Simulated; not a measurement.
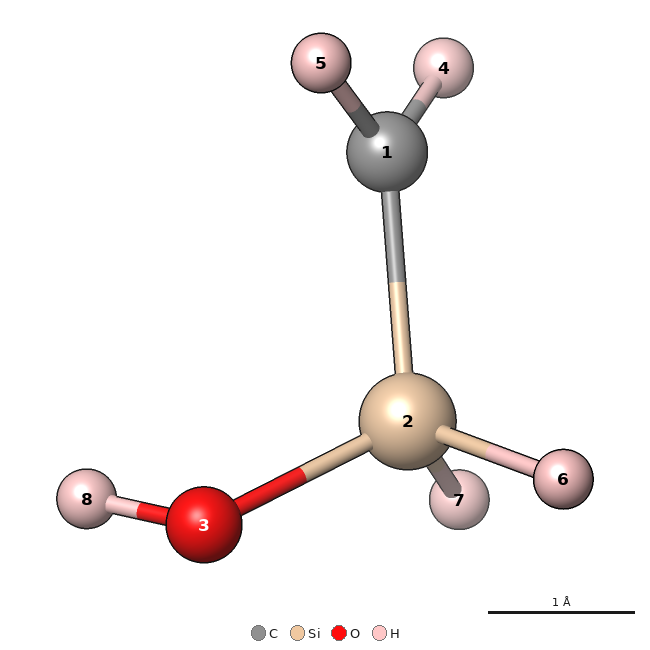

Orthographic view. Depth is shown by fading: the farther an atom, the more it takes the colour of the background. Charge 0, doublet. The geometry was computed by an optimisation with PBE-D4/def2-SVP. No frequency run is at hand to confirm it as a minimum.

Give the geometry as a Z-matrix, atoms in numerical order, with these reference atoms: 2 to 1; 3 to 2, 1; 4 to 1, 2, 3; 5 to 1, 4, 2; 6 to 2, 3, 1; 7 to 2, 6, 3; 8 to 3, 2, 6.

```
C  
Si   1   1.857
O    2   1.688   1   112.4
H    1   1.104   2   123.3   3  -139.6
H    1   1.105   4   114.6   2   178.1
H    2   1.504   3   103.7   1   120.2
H    2   1.510   6   109.2   3  -119.9
H    3   0.973   2   114.3   6   178.8
```

Time and hardware: the calculation behind this (8 atoms in its input) took 23 s of wall time on 4 threads (processor not recorded). The program was a development build.
